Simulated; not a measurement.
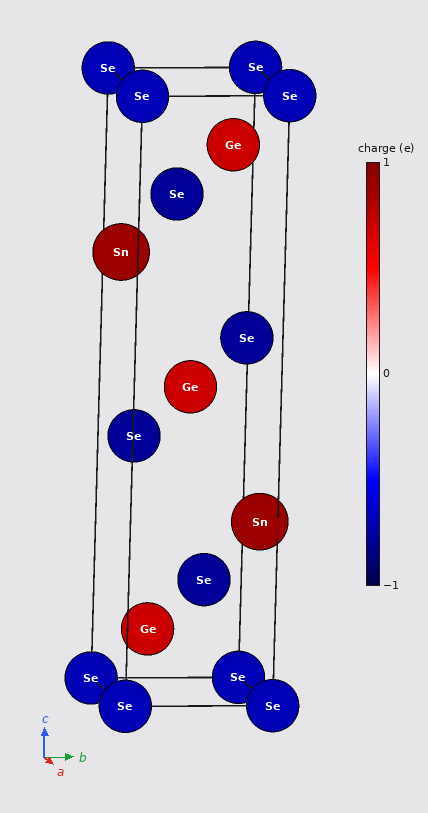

A spheres-only rendering, viewed slightly off an axis. The parallelepiped is the cell (the run's own, in a reduced setting). The atoms of this Sn$_{2}$Ge$_{3}$Se$_{5}$ cell are coloured by their Bader charge.

Electronic-structure method: DFT PBE, scalar-relativistic, plane waves, PAW. Parameters: an energy cutoff of 420 eV, k-points about 0.15 Å⁻¹ apart, Gaussian smearing of 0.01 eV, no spin polarisation.

### Which element is the most positive, and which the most negative?

Most positive: Sn; most negative: Se. Charges: about Sn +0.9 e; Ge +0.7 e; Se -0.8 to -0.7 e.

It goes back to a structure type filled with these elements by a generator (whether the compound takes this form wasn't checked). Earlier steps of the study may have refined or changed the cell and positions. It was run through an electronic-structure code as a DFT input.

Run time: the PBE single point behind this (10 atoms in its input) took 26 min on one thread of Intel Xeon at 2.5 GHz (Skylake/Cascade Lake), with a peak memory of 2.4 GiB. The host was shared with other jobs. The program was a development build.
